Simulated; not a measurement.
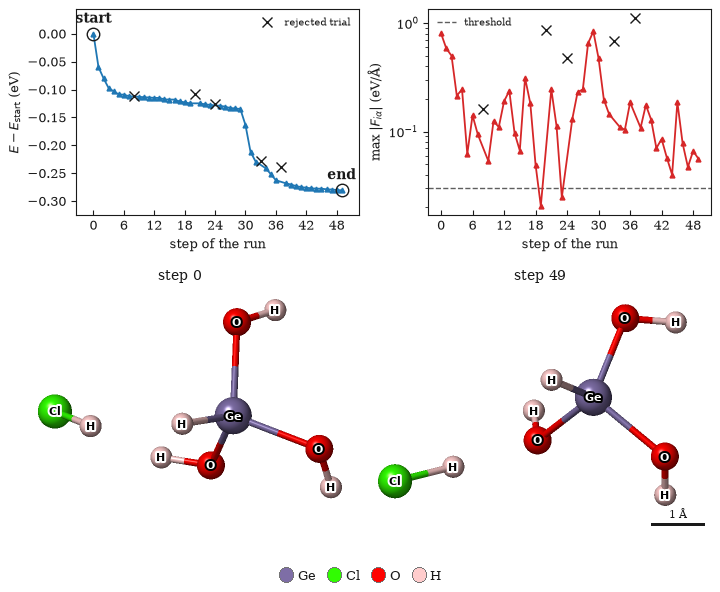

First and last geometry of a relaxation of GeH5O3Cl, with the history of the run. The picture is a ball-and-stick view, seen face on.

The run was meant to prepare an end point of a later path (reaction) calculation, from a guessed geometry; whether the relaxed structure still is that end point isn't judged here.

Theory: RKS BLYP/def2-SVP. (no spin polarisation; force threshold 0.03 eV/Å; at most 50 steps)

Did the run converge, and what did it change?

Answer. The relaxation stopped without meeting its thresholds, so the last structure isn't shown to be converged. It used up its limit of 50 steps. The atom that moves furthest after the best rigid fit is the Cl atom (1.59 Å). By element the largest moves are Cl 1.59 Å, H 1.28 Å, O 0.87 Å, Ge 0.37 Å. Near-neighbour distances that change, for instance: Cl–Ge 3.432 → 4.087 Å, Ge–O 1.795 → 1.827 Å, Ge–H 1.552 → 1.537 Å, Cl–H 1.343 → 1.330 Å. Among the angles between lasting bonds that change: O–Ge–O 114.6° → 105.7°, O–Ge–H 103.3° → 110.9°, O–Ge–H 115.9° → 111.3°. Among other motions, groups turn about Ge–O by about 65°, Ge–O by about 40°. The energy falls by 0.281 eV in 44 accepted moves (49 points after the start). Largest force component: 0.8 eV/Å at the start, 0.056 eV/Å at the end. The line search rejected the trial steps at points 8, 20, 24, 33, 37 of the run, counted from 0. The forces were under the threshold at step 19 (counted from 0), but the run went on from there. Cost: 66 s on 4 threads of Arm Neoverse V1, with other jobs on the host, peak memory 0.17 GiB.

```tsv
step	E − E(0), eV	largest force component, eV/Å	note
0	0.0000	0.8047	
1	-0.0597	0.5841	
2	-0.0799	0.5001	
3	-0.0972	0.2144	
4	-0.1031	0.2444	
5	-0.1087	0.0620	
6	-0.1091	0.1411	
7	-0.1118	0.0941	
8	-0.1116	0.1599	rejected
9	-0.1130	0.0536	
10	-0.1136	0.1249	
12	-0.1149	0.1898	
14	-0.1176	0.0970	
16	-0.1179	0.3116	
18	-0.1228	0.0494	
20	-0.1073	0.8675	rejected
22	-0.1263	0.1118	
24	-0.1263	0.4788	rejected
26	-0.1306	0.2303	
28	-0.1336	0.6508	
31	-0.2115	0.1971	
33	-0.2285	0.6796	rejected
35	-0.2515	0.1035	
37	-0.2395	1.1111	rejected
39	-0.2702	0.1756	
41	-0.2748	0.0703	
43	-0.2769	0.0572	
45	-0.2776	0.1867	
47	-0.2791	0.0471	
49	-0.2805	0.0562
```
